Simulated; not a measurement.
Molecular dynamics of Si₄H₉Cl (part 1 of 2)

- system: Si₄H₉Cl
- method: RKS r2SCAN/STO-3G

It belongs to a series of runs on one base structure; here: dynamics from the last frame of an earlier run. Figures and captions count atoms from 1; the log counts them from 0 in places.

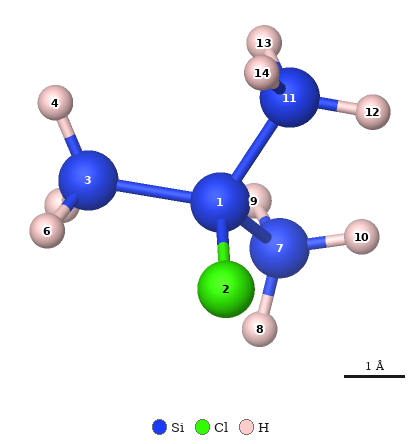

Fig. 1: The structure as given in the input (ball-and-stick view, seen at a tilt; atoms are numbered from 1 in the order of the input). Bond lengths as drawn: Cl–Si 2.09 Å, H–Si 1.41 to 1.45 Å and Si–Si 2.20 to 2.28 Å.

### The input
```yaml
crystal:
  periodic: [false, false, false]
  atoms:
    - { symbol: Si, position_ang: [0.014765, -0.081703, -0.057261] }
    - { symbol: Cl, position_ang: [0.08088, -0.281298, 2.022268] }
    - { symbol: Si, position_ang: [2.199409, 0.075707, -0.677926] }
    - { symbol: H, position_ang: [2.769748, -0.85442, -1.611251] }
    - { symbol: H, position_ang: [2.500991, 1.37943, -1.224903] }
    - { symbol: H, position_ang: [2.989388, -0.022509, 0.510924] }
    - { symbol: Si, position_ang: [-1.171631, 1.72047, -0.559191] }
    - { symbol: H, position_ang: [-0.850764, 2.746446, 0.364104] }
    - { symbol: H, position_ang: [-0.85621, 2.062259, -1.890646] }
    - { symbol: H, position_ang: [-2.520567, 1.285853, -0.442957] }
    - { symbol: Si, position_ang: [-1.09083, -1.752407, -0.965028] }
    - { symbol: H, position_ang: [-2.482447, -1.70613, -0.679542] }
    - { symbol: H, position_ang: [-0.770088, -1.533515, -2.352797] }
    - { symbol: H, position_ang: [-0.483483, -2.97383, -0.488632] }
basis:
  gaussian: { orbitals: STO-3G }
hamiltonian:
  xc: r2scan
md:
  timestep: 0.5
  n_steps: 150
  ensemble: nvt_langevin
  temperature: 300.0
  initial_velocities: maxwell_boltzmann
  seed: 591960
  friction: 0.01
```

Hardware: 1 thread of Arm Neoverse V2, 24 GiB of memory available, shared host.

Run as:
```bash
dft run input.yaml --threads 1 --pin off --max-ram 2048MiB --backend cpu --events-out ev --progress --plain --runs-dir out
```

### The program's output
```
Engine: dft, aarch64-unknown-linux-gnu
Functional definition: r2SCAN
  parameter k0 = 0.174
  parameter k1 = 0.065
  parameter a1 = 4.9479
  exchange = r2scan_x(k0 = k0, k1 = k1, a1 = a1)
  correlation = r2scan_c
696 factors; integrals over basis functions are off by at most 1.0e-5 eV
mean field evaluation 1: about -43674.9778 eV, gradient 2.7e1 eV
mean field evaluation 2: about -43675.0181 eV, gradient 2.6e1 eV
mean field evaluation 4: about -43677.7287 eV, gradient 6.5e-1 eV
mean field evaluation 8: about -43677.6904 eV, gradient 2.1e-3 eV
mean field -43677.69044830 eV, -1605.1255181730 hartree, gradient 8.0e-5 eV, S^2 0.000000; 0 other end points of the search recorded, 0 dependent functions left out
the calculation of the forces begins
reference -43677.69045671 eV, -1605.1255184823 hartree; 41, 41 occupied and 13, 13 virtual orbitals, 696 factors
md step     0: t =     0.00 fs  T =   278.6 K  F+E_penalty+E_count = -43677.69044830 eV  E_kin = 0.504114 eV  (19 SCF iters)
these checks for a lower state are left out or cut short: starts, cluster_reference, orbital_swaps, neighbouring_geometries, increment
696 factors; integrals over basis functions are off by at most 1.1e-5 eV
mean field evaluation 16: about -43677.6841 eV, gradient 1.4e-5 eV
mean field -43677.68410599 eV, -1605.1252850976 hartree, gradient 3.9e-5 eV, S^2 0.000000; 0 other end points of the search recorded, 0 dependent functions left out
the calculation of the forces begins
reference -43677.68411440 eV, -1605.1252854065 hartree; 41, 41 occupied and 13, 13 virtual orbitals, 696 factors
md step     1: t =     0.50 fs  T =   281.5 K  F+E_penalty+E_count = -43677.68410599 eV  E_kin = 0.509420 eV  (21 SCF iters)
[... from here on the SCF iterations and repeated set-up lines of each step are left out, up to the last step ...]
md step     2: t =     1.00 fs  T =   260.7 K  F+E_penalty+E_count = -43677.66847917 eV  E_kin = 0.471828 eV  (20 SCF iters)
md step     3: t =     1.50 fs  T =   245.0 K  F+E_penalty+E_count = -43677.64880623 eV  E_kin = 0.443298 eV  (21 SCF iters)
md step     4: t =     2.00 fs  T =   218.6 K  F+E_penalty+E_count = -43677.63197267 eV  E_kin = 0.395528 eV  (18 SCF iters)
md step     5: t =     2.50 fs  T =   219.5 K  F+E_penalty+E_count = -43677.62263105 eV  E_kin = 0.397205 eV  (18 SCF iters)
md step     6: t =     3.00 fs  T =   236.4 K  F+E_penalty+E_count = -43677.62153031 eV  E_kin = 0.427849 eV  (18 SCF iters)
md step     7: t =     3.50 fs  T =   246.6 K  F+E_penalty+E_count = -43677.62940467 eV  E_kin = 0.446214 eV  (18 SCF iters)
md step     8: t =     4.00 fs  T =   253.5 K  F+E_penalty+E_count = -43677.64384938 eV  E_kin = 0.458769 eV  (21 SCF iters)
md step     9: t =     4.50 fs  T =   256.7 K  F+E_penalty+E_count = -43677.66013051 eV  E_kin = 0.464556 eV  (21 SCF iters)
md step    10: t =     5.00 fs  T =   263.5 K  F+E_penalty+E_count = -43677.67653982 eV  E_kin = 0.476758 eV  (21 SCF iters)
md step    11: t =     5.50 fs  T =   271.7 K  F+E_penalty+E_count = -43677.69074053 eV  E_kin = 0.491695 eV  (21 SCF iters)
md step    12: t =     6.00 fs  T =   275.7 K  F+E_penalty+E_count = -43677.69875214 eV  E_kin = 0.498874 eV  (21 SCF iters)
md step    13: t =     6.50 fs  T =   278.8 K  F+E_penalty+E_count = -43677.70254674 eV  E_kin = 0.504566 eV  (21 SCF iters)
md step    14: t =     7.00 fs  T =   282.6 K  F+E_penalty+E_count = -43677.70403213 eV  E_kin = 0.511461 eV  (21 SCF iters)
md step    15: t =     7.50 fs  T =   273.9 K  F+E_penalty+E_count = -43677.70705585 eV  E_kin = 0.495640 eV  (21 SCF iters)
md step    16: t =     8.00 fs  T =   271.7 K  F+E_penalty+E_count = -43677.71693530 eV  E_kin = 0.491750 eV  (21 SCF iters)
md step    17: t =     8.50 fs  T =   276.3 K  F+E_penalty+E_count = -43677.73166244 eV  E_kin = 0.500085 eV  (21 SCF iters)
md step    18: t =     9.00 fs  T =   284.8 K  F+E_penalty+E_count = -43677.74773461 eV  E_kin = 0.515310 eV  (21 SCF iters)
md step    19: t =     9.50 fs  T =   304.7 K  F+E_penalty+E_count = -43677.76764791 eV  E_kin = 0.551399 eV  (20 SCF iters)
md step    20: t =    10.00 fs  T =   324.0 K  F+E_penalty+E_count = -43677.79288958 eV  E_kin = 0.586407 eV  (20 SCF iters)
md step    21: t =    10.50 fs  T =   369.6 K  F+E_penalty+E_count = -43677.81979905 eV  E_kin = 0.668913 eV  (20 SCF iters)
md step    22: t =    11.00 fs  T =   388.2 K  F+E_penalty+E_count = -43677.84428041 eV  E_kin = 0.702494 eV  (20 SCF iters)
md step    23: t =    11.50 fs  T =   400.8 K  F+E_penalty+E_count = -43677.86176443 eV  E_kin = 0.725295 eV  (20 SCF iters)
md step    24: t =    12.00 fs  T =   392.3 K  F+E_penalty+E_count = -43677.86838372 eV  E_kin = 0.710002 eV  (21 SCF iters)
md step    25: t =    12.50 fs  T =   398.3 K  F+E_penalty+E_count = -43677.86371117 eV  E_kin = 0.720764 eV  (21 SCF iters)
md step    26: t =    13.00 fs  T =   384.8 K  F+E_penalty+E_count = -43677.84984142 eV  E_kin = 0.696427 eV  (21 SCF iters)
md step    27: t =    13.50 fs  T =   380.2 K  F+E_penalty+E_count = -43677.83183154 eV  E_kin = 0.688102 eV  (22 SCF iters)
md step    28: t =    14.00 fs  T =   368.8 K  F+E_penalty+E_count = -43677.81279606 eV  E_kin = 0.667312 eV  (21 SCF iters)
md step    29: t =    14.50 fs  T =   355.4 K  F+E_penalty+E_count = -43677.79560007 eV  E_kin = 0.643162 eV  (21 SCF iters)
md step    30: t =    15.00 fs  T =   365.6 K  F+E_penalty+E_count = -43677.78280459 eV  E_kin = 0.661692 eV  (22 SCF iters)
md step    31: t =    15.50 fs  T =   359.6 K  F+E_penalty+E_count = -43677.77331961 eV  E_kin = 0.650722 eV  (21 SCF iters)
md step    32: t =    16.00 fs  T =   351.8 K  F+E_penalty+E_count = -43677.76567736 eV  E_kin = 0.636653 eV  (22 SCF iters)
md step    33: t =    16.50 fs  T =   353.6 K  F+E_penalty+E_count = -43677.75805105 eV  E_kin = 0.639832 eV  (21 SCF iters)
md step    34: t =    17.00 fs  T =   333.2 K  F+E_penalty+E_count = -43677.74732054 eV  E_kin = 0.603036 eV  (21 SCF iters)
md step    35: t =    17.50 fs  T =   337.2 K  F+E_penalty+E_count = -43677.73360231 eV  E_kin = 0.610288 eV  (21 SCF iters)
md step    36: t =    18.00 fs  T =   314.0 K  F+E_penalty+E_count = -43677.71665724 eV  E_kin = 0.568251 eV  (21 SCF iters)
md step    37: t =    18.50 fs  T =   295.0 K  F+E_penalty+E_count = -43677.69778147 eV  E_kin = 0.533920 eV  (21 SCF iters)
md step    38: t =    19.00 fs  T =   279.4 K  F+E_penalty+E_count = -43677.68115842 eV  E_kin = 0.505608 eV  (18 SCF iters)
md step    39: t =    19.50 fs  T =   265.4 K  F+E_penalty+E_count = -43677.66921789 eV  E_kin = 0.480239 eV  (21 SCF iters)
md step    40: t =    20.00 fs  T =   258.9 K  F+E_penalty+E_count = -43677.66319724 eV  E_kin = 0.468559 eV  (18 SCF iters)
md step    41: t =    20.50 fs  T =   257.9 K  F+E_penalty+E_count = -43677.66412071 eV  E_kin = 0.466666 eV  (18 SCF iters)
md step    42: t =    21.00 fs  T =   260.8 K  F+E_penalty+E_count = -43677.66925160 eV  E_kin = 0.471927 eV  (18 SCF iters)
md step    43: t =    21.50 fs  T =   264.6 K  F+E_penalty+E_count = -43677.67548233 eV  E_kin = 0.478822 eV  (21 SCF iters)
md step    44: t =    22.00 fs  T =   280.0 K  F+E_penalty+E_count = -43677.68483488 eV  E_kin = 0.506648 eV  (21 SCF iters)
md step    45: t =    22.50 fs  T =   290.7 K  F+E_penalty+E_count = -43677.69653351 eV  E_kin = 0.526080 eV  (21 SCF iters)
md step    46: t =    23.00 fs  T =   308.7 K  F+E_penalty+E_count = -43677.71084999 eV  E_kin = 0.558558 eV  (21 SCF iters)
md step    47: t =    23.50 fs  T =   315.5 K  F+E_penalty+E_count = -43677.72724781 eV  E_kin = 0.571007 eV  (22 SCF iters)
md step    48: t =    24.00 fs  T =   329.4 K  F+E_penalty+E_count = -43677.74274315 eV  E_kin = 0.596096 eV  (21 SCF iters)
md step    49: t =    24.50 fs  T =   318.2 K  F+E_penalty+E_count = -43677.75669987 eV  E_kin = 0.575843 eV  (21 SCF iters)
md step    50: t =    25.00 fs  T =   326.7 K  F+E_penalty+E_count = -43677.77013785 eV  E_kin = 0.591250 eV  (21 SCF iters)
md step    51: t =    25.50 fs  T =   325.3 K  F+E_penalty+E_count = -43677.78442002 eV  E_kin = 0.588719 eV  (20 SCF iters)
md step    52: t =    26.00 fs  T =   335.8 K  F+E_penalty+E_count = -43677.79830132 eV  E_kin = 0.607767 eV  (21 SCF iters)
md step    53: t =    26.50 fs  T =   348.3 K  F+E_penalty+E_count = -43677.81115407 eV  E_kin = 0.630235 eV  (21 SCF iters)
md step    54: t =    27.00 fs  T =   367.9 K  F+E_penalty+E_count = -43677.82156807 eV  E_kin = 0.665827 eV  (21 SCF iters)
md step    55: t =    27.50 fs  T =   386.3 K  F+E_penalty+E_count = -43677.82785850 eV  E_kin = 0.698974 eV  (21 SCF iters)
md step    56: t =    28.00 fs  T =   396.4 K  F+E_penalty+E_count = -43677.82789711 eV  E_kin = 0.717266 eV  (21 SCF iters)
md step    57: t =    28.50 fs  T =   389.6 K  F+E_penalty+E_count = -43677.81922418 eV  E_kin = 0.705048 eV  (21 SCF iters)
md step    58: t =    29.00 fs  T =   369.6 K  F+E_penalty+E_count = -43677.80164882 eV  E_kin = 0.668870 eV  (21 SCF iters)
md step    59: t =    29.50 fs  T =   358.6 K  F+E_penalty+E_count = -43677.77683383 eV  E_kin = 0.648940 eV  (21 SCF iters)
md step    60: t =    30.00 fs  T =   349.6 K  F+E_penalty+E_count = -43677.74798452 eV  E_kin = 0.632588 eV  (22 SCF iters)
md step    61: t =    30.50 fs  T =   333.7 K  F+E_penalty+E_count = -43677.71707651 eV  E_kin = 0.603870 eV  (21 SCF iters)
md step    62: t =    31.00 fs  T =   311.8 K  F+E_penalty+E_count = -43677.68545732 eV  E_kin = 0.564297 eV  (22 SCF iters)
md step    63: t =    31.50 fs  T =   308.2 K  F+E_penalty+E_count = -43677.65497799 eV  E_kin = 0.557653 eV  (20 SCF iters)
md step    64: t =    32.00 fs  T =   288.2 K  F+E_penalty+E_count = -43677.62751206 eV  E_kin = 0.521469 eV  (18 SCF iters)
md step    65: t =    32.50 fs  T =   285.5 K  F+E_penalty+E_count = -43677.60434579 eV  E_kin = 0.516630 eV  (18 SCF iters)
md step    66: t =    33.00 fs  T =   295.2 K  F+E_penalty+E_count = -43677.58692168 eV  E_kin = 0.534152 eV  (22 SCF iters)
md step    67: t =    33.50 fs  T =   290.1 K  F+E_penalty+E_count = -43677.57440589 eV  E_kin = 0.525011 eV  (22 SCF iters)
md step    68: t =    34.00 fs  T =   274.5 K  F+E_penalty+E_count = -43677.56373737 eV  E_kin = 0.496775 eV  (21 SCF iters)
md step    69: t =    34.50 fs  T =   265.3 K  F+E_penalty+E_count = -43677.55608142 eV  E_kin = 0.480185 eV  (21 SCF iters)
md step    70: t =    35.00 fs  T =   262.5 K  F+E_penalty+E_count = -43677.55144982 eV  E_kin = 0.475095 eV  (22 SCF iters)
md step    71: t =    35.50 fs  T =   255.7 K  F+E_penalty+E_count = -43677.54715351 eV  E_kin = 0.462760 eV  (21 SCF iters)
md step    72: t =    36.00 fs  T =   261.4 K  F+E_penalty+E_count = -43677.54332516 eV  E_kin = 0.472954 eV  (21 SCF iters)
md step    73: t =    36.50 fs  T =   263.0 K  F+E_penalty+E_count = -43677.53901887 eV  E_kin = 0.475918 eV  (21 SCF iters)
md step    74: t =    37.00 fs  T =   252.9 K  F+E_penalty+E_count = -43677.53462284 eV  E_kin = 0.457648 eV  (22 SCF iters)
md step    75: t =    37.50 fs  T =   253.2 K  F+E_penalty+E_count = -43677.53357674 eV  E_kin = 0.458186 eV  (18 SCF iters)
md step    76: t =    38.00 fs  T =   251.1 K  F+E_penalty+E_count = -43677.53751611 eV  E_kin = 0.454460 eV  (18 SCF iters)
md step    77: t =    38.50 fs  T =   249.7 K  F+E_penalty+E_count = -43677.54383253 eV  E_kin = 0.451805 eV  (21 SCF iters)
md step    78: t =    39.00 fs  T =   251.3 K  F+E_penalty+E_count = -43677.55278537 eV  E_kin = 0.454691 eV  (22 SCF iters)
md step    79: t =    39.50 fs  T =   278.7 K  F+E_penalty+E_count = -43677.56995217 eV  E_kin = 0.504321 eV  (22 SCF iters)
md step    80: t =    40.00 fs  T =   311.3 K  F+E_penalty+E_count = -43677.59946364 eV  E_kin = 0.563282 eV  (21 SCF iters)
md step    81: t =    40.50 fs  T =   336.4 K  F+E_penalty+E_count = -43677.63893822 eV  E_kin = 0.608703 eV  (21 SCF iters)
md step    82: t =    41.00 fs  T =   359.6 K  F+E_penalty+E_count = -43677.68327443 eV  E_kin = 0.650685 eV  (22 SCF iters)
md step    83: t =    41.50 fs  T =   383.8 K  F+E_penalty+E_count = -43677.72534869 eV  E_kin = 0.694573 eV  (22 SCF iters)
md step    84: t =    42.00 fs  T =   405.7 K  F+E_penalty+E_count = -43677.76120966 eV  E_kin = 0.734170 eV  (21 SCF iters)
md step    85: t =    42.50 fs  T =   439.7 K  F+E_penalty+E_count = -43677.78767247 eV  E_kin = 0.795702 eV  (21 SCF iters)
md step    86: t =    43.00 fs  T =   437.5 K  F+E_penalty+E_count = -43677.80166233 eV  E_kin = 0.791747 eV  (21 SCF iters)
md step    87: t =    43.50 fs  T =   440.4 K  F+E_penalty+E_count = -43677.80291774 eV  E_kin = 0.797016 eV  (22 SCF iters)
md step    88: t =    44.00 fs  T =   434.1 K  F+E_penalty+E_count = -43677.79380279 eV  E_kin = 0.785630 eV  (21 SCF iters)
md step    89: t =    44.50 fs  T =   437.8 K  F+E_penalty+E_count = -43677.78247292 eV  E_kin = 0.792309 eV  (21 SCF iters)
md step    90: t =    45.00 fs  T =   426.8 K  F+E_penalty+E_count = -43677.77327690 eV  E_kin = 0.772425 eV  (22 SCF iters)
md step    91: t =    45.50 fs  T =   434.3 K  F+E_penalty+E_count = -43677.76757640 eV  E_kin = 0.785974 eV  (22 SCF iters)
md step    92: t =    46.00 fs  T =   429.2 K  F+E_penalty+E_count = -43677.76632368 eV  E_kin = 0.776665 eV  (21 SCF iters)
md step    93: t =    46.50 fs  T =   407.1 K  F+E_penalty+E_count = -43677.77055624 eV  E_kin = 0.736672 eV  (22 SCF iters)
md step    94: t =    47.00 fs  T =   402.8 K  F+E_penalty+E_count = -43677.78006039 eV  E_kin = 0.728999 eV  (22 SCF iters)
md step    95: t =    47.50 fs  T =   393.1 K  F+E_penalty+E_count = -43677.79169039 eV  E_kin = 0.711385 eV  (22 SCF iters)
md step    96: t =    48.00 fs  T =   397.0 K  F+E_penalty+E_count = -43677.79915828 eV  E_kin = 0.718375 eV  (21 SCF iters)
md step    97: t =    48.50 fs  T =   389.5 K  F+E_penalty+E_count = -43677.79736310 eV  E_kin = 0.704870 eV  (21 SCF iters)
md step    98: t =    49.00 fs  T =   382.0 K  F+E_penalty+E_count = -43677.78191318 eV  E_kin = 0.691367 eV  (22 SCF iters)
md step    99: t =    49.50 fs  T =   372.3 K  F+E_penalty+E_count = -43677.74938826 eV  E_kin = 0.673744 eV  (21 SCF iters)
md step   100: t =    50.00 fs  T =   349.3 K  F+E_penalty+E_count = -43677.69964451 eV  E_kin = 0.632139 eV  (21 SCF iters)
md step   101: t =    50.50 fs  T =   322.1 K  F+E_penalty+E_count = -43677.63978504 eV  E_kin = 0.582955 eV  (21 SCF iters)
md step   102: t =    51.00 fs  T =   276.6 K  F+E_penalty+E_count = -43677.58250816 eV  E_kin = 0.500523 eV  (21 SCF iters)
md step   103: t =    51.50 fs  T =   245.9 K  F+E_penalty+E_count = -43677.53838031 eV  E_kin = 0.445061 eV  (22 SCF iters)
md step   104: t =    52.00 fs  T =   238.1 K  F+E_penalty+E_count = -43677.51303184 eV  E_kin = 0.430947 eV  (18 SCF iters)
md step   105: t =    52.50 fs  T =   252.9 K  F+E_penalty+E_count = -43677.50966727 eV  E_kin = 0.457723 eV  (18 SCF iters)
md step   106: t =    53.00 fs  T =   277.4 K  F+E_penalty+E_count = -43677.52593098 eV  E_kin = 0.501994 eV  (18 SCF iters)
md step   107: t =    53.50 fs  T =   292.8 K  F+E_penalty+E_count = -43677.55508441 eV  E_kin = 0.529816 eV  (21 SCF iters)
md step   108: t =    54.00 fs  T =   295.6 K  F+E_penalty+E_count = -43677.58705419 eV  E_kin = 0.534886 eV  (21 SCF iters)
md step   109: t =    54.50 fs  T =   313.8 K  F+E_penalty+E_count = -43677.61410452 eV  E_kin = 0.567913 eV  (21 SCF iters)
md step   110: t =    55.00 fs  T =   317.2 K  F+E_penalty+E_count = -43677.63200264 eV  E_kin = 0.573968 eV  (21 SCF iters)
md step   111: t =    55.50 fs  T =   330.7 K  F+E_penalty+E_count = -43677.63893491 eV  E_kin = 0.598425 eV  (21 SCF iters)
md step   112: t =    56.00 fs  T =   323.2 K  F+E_penalty+E_count = -43677.63590167 eV  E_kin = 0.584823 eV  (21 SCF iters)
md step   113: t =    56.50 fs  T =   315.4 K  F+E_penalty+E_count = -43677.62532238 eV  E_kin = 0.570801 eV  (21 SCF iters)
md step   114: t =    57.00 fs  T =   315.7 K  F+E_penalty+E_count = -43677.61326364 eV  E_kin = 0.571309 eV  (21 SCF iters)
md step   115: t =    57.50 fs  T =   307.7 K  F+E_penalty+E_count = -43677.60717244 eV  E_kin = 0.556912 eV  (21 SCF iters)
md step   116: t =    58.00 fs  T =   294.6 K  F+E_penalty+E_count = -43677.61296594 eV  E_kin = 0.533162 eV  (21 SCF iters)
md step   117: t =    58.50 fs  T =   311.4 K  F+E_penalty+E_count = -43677.63461122 eV  E_kin = 0.563452 eV  (21 SCF iters)
md step   118: t =    59.00 fs  T =   316.0 K  F+E_penalty+E_count = -43677.66800753 eV  E_kin = 0.571818 eV  (21 SCF iters)
md step   119: t =    59.50 fs  T =   320.9 K  F+E_penalty+E_count = -43677.70819803 eV  E_kin = 0.580779 eV  (21 SCF iters)
md step   120: t =    60.00 fs  T =   360.7 K  F+E_penalty+E_count = -43677.75030217 eV  E_kin = 0.652745 eV  (21 SCF iters)
md step   121: t =    60.50 fs  T =   366.9 K  F+E_penalty+E_count = -43677.78677583 eV  E_kin = 0.663922 eV  (21 SCF iters)
md step   122: t =    61.00 fs  T =   371.7 K  F+E_penalty+E_count = -43677.81056189 eV  E_kin = 0.672599 eV  (21 SCF iters)
```

Run time: the r2SCAN/STO-3G dynamics run behind this (14 atoms in its input) needed 15 min of wall time on one thread of Arm Neoverse V2. The machine was shared with other jobs. The program was a development build.
